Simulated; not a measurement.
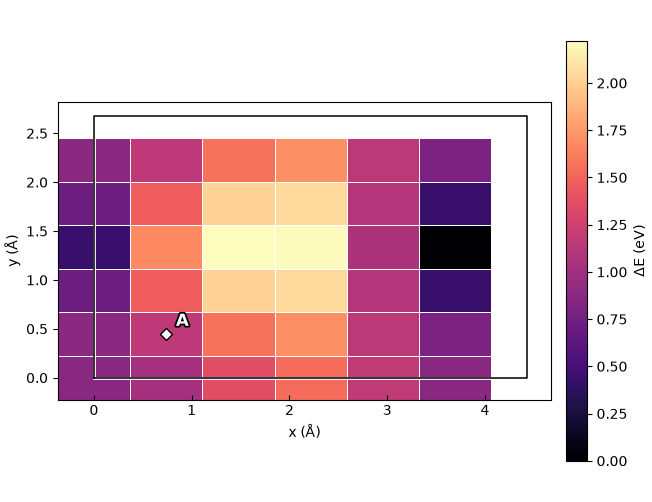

S on a two-dimensional sheet of SiO of the puckered type (4 atoms of substrate and one adsorbate in a 1 × 1 cell). S is moved over the surface cell; relaxed at each place: the height of the adsorbate's atoms; substrate rigid; the origin of the map has the adsorbate above Si1. Places are given modulo a cell vector. The map is drawn in real space over the plane of the surface. Grid: 6 × 6 points; 24 points were computed and 12 follow by symmetry. Energies are in eV, from the lowest grid point. The magnetic moment jumps between some neighbouring points. With one adsorbate in each 1 × 1 cell, its nearest image is 2.7 Å away, so neighbouring adsorbates interact. Method: DFT PBE+D3(BJ), scalar-relativistic, plane waves, PAW. Settings: cutoff 420 eV, k-mesh 6×10×1, gaussian smearing 0.05 eV, spin-polarised.

Drawn: one coloured cell a grid point, the outline of one cell of the plane, the point A.

### Is A at rest? If not, where is it pushed?

A, at (1/6, 1/6) of the cell vectors, is not a stationary point. The computed force is 0.72 eV/Å in the plane, pointing down and left in the picture (components −0.44 and −0.57 eV/Å).

PAW datasets: the set soft_1.

Run time: the run behind this (5 atoms in its input) took 87 min on one thread of Arm Neoverse V1. Launch command: `dft run input.yaml --threads 1 --pin off --max-ram 3072MiB --backend cpu --events-out ev --progress --plain --runs-dir out`. The host was shared, and the program was a development build.
